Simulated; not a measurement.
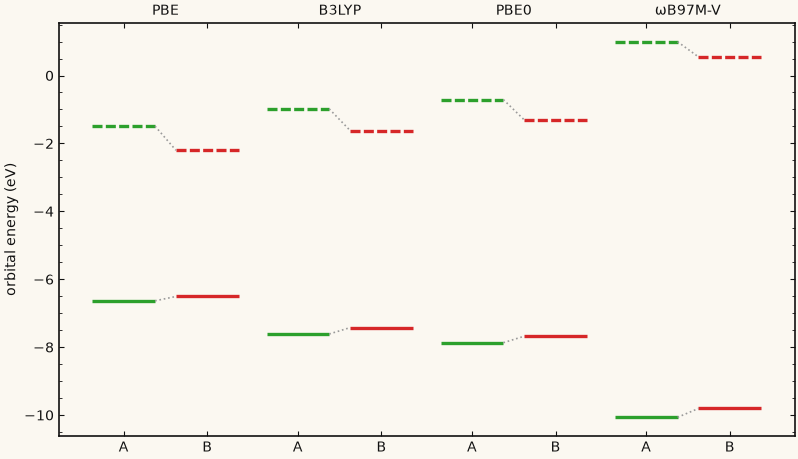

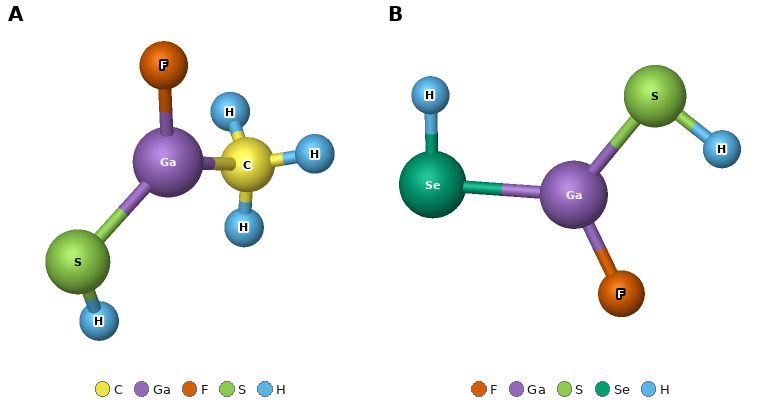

One change: A, CH₄FGaS (SMILES [CH3][Ga]([F])[SH]), becomes B, GaH₂SeSF (SMILES [F][Ga]([SH])[SeH]). CH₃ on Ga is replaced by SeH. HOMO (solid) and LUMO (dashed) computed in def2-TZVPP at PBE0-D4/def2-TZVP geometries, both minima by their frequencies, gas phase. Empty levels above zero depend strongly on the basis.

**What does the change do to HOMO and LUMO?**

PBE: the HOMO rises by 0.13 eV, the LUMO falls by 0.71 eV, and the separation goes from 5.14 to 4.31 eV. B3LYP: the HOMO rises by 0.19 eV, the LUMO falls by 0.64 eV, and the separation goes from 6.63 to 5.80 eV. PBE0: the HOMO rises by 0.19 eV, the LUMO falls by 0.60 eV, and the separation goes from 7.16 to 6.37 eV. ωB97M-V: the HOMO rises by 0.26 eV, the LUMO falls by 0.45 eV, and the separation goes from 11.06 to 10.36 eV.

**Do the functionals agree on the effect?**

They agree on the direction for both levels; the HOMO shift lies between 0.13 and 0.26 eV and the LUMO shift between −0.71 and −0.45 eV, while the separations themselves differ by up to 6.0 eV between functionals.
